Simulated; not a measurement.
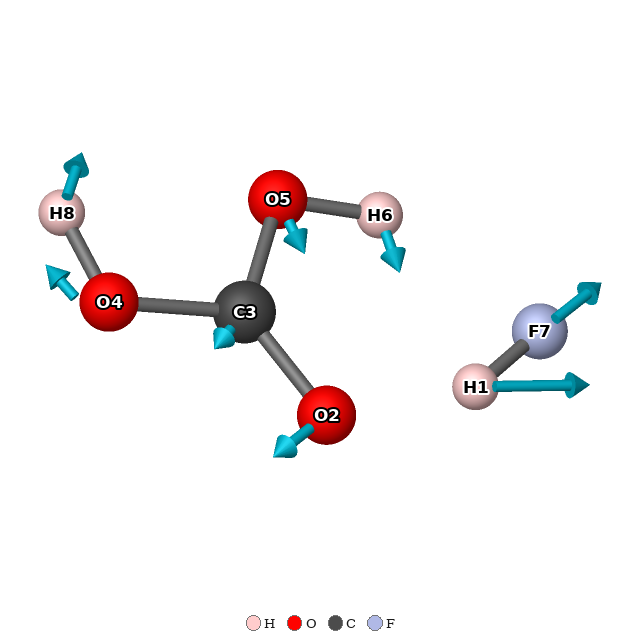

The arrows show one normal mode. Harmonic vibrations computed with RKS PBE0-D4/def2-TZVP at a stationary point of the same level.

### At what wavenumber does it lie?

281 cm⁻¹; it is mode 3 of 18 counted from the lowest.

The PBE0-D4/def2-TZVP vibrational analysis behind this (8 atoms in its input) took 46 s of wall time on 4 threads of Arm Neoverse V2. The host was shared with other jobs. The program was a development build.
